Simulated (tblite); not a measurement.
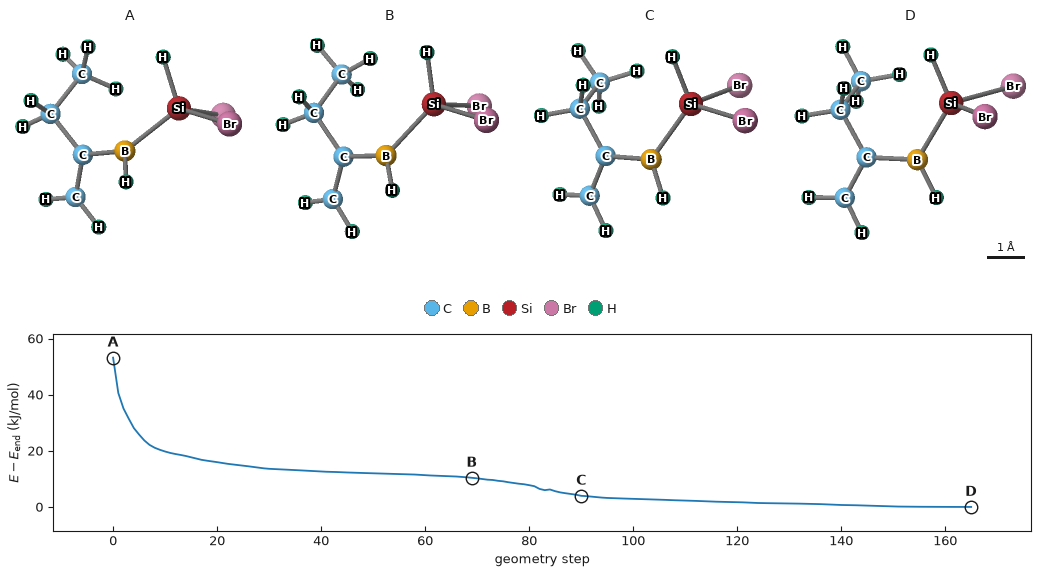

Frames of a relaxation of C₄H₉BBr₂Si, marked on the history of the run. Style: ball-and-stick. Shown at a tilt.

Level of theory: GFN2-xTB geometry optimisation, gas phase (tblite 0.8.0). 

Q: What happens along the run?

A: Over 165 geometry steps the energy falls by 53.2 kJ/mol. The largest move after the best rigid fit is that of an H atom, 1.60 Å. Largest moves by element: H 1.60 Å, Br 1.17 Å, B 0.61 Å, C 0.48 Å, Si 0.42 Å. Near-neighbour distances that change, for instance: C–H 1.136 → 1.087 Å, B–Si 1.909 → 1.944 Å, H–Si 1.488 → 1.460 Å, Br–Si 2.234 → 2.263 Å. Bond angles that change, for instance: B–Si–H 110.9° → 126.9°, Br–Si–H 108.2° → 100.8°, H–C–H 123.3° → 116.0°. Among other motions, groups turn about B–C by about 55°, B–Si by about 45°, C–C by about 40°. From step 0 to 69: an H atom moves most (0.85 Å), energy −42.8 kJ/mol. From step 69 to 90: an H atom moves most (0.83 Å), energy −6.42 kJ/mol. From step 90 to 165: an H atom moves most (0.72 Å), energy −3.96 kJ/mol.

Time and hardware: the GFN2-xTB geometry optimisation behind this (17 atoms in its input) needed 1.8 s (wall time) on one thread of Arm Neoverse V1, with a peak memory of 0.18 GiB. The host was shared, so the time is rough.
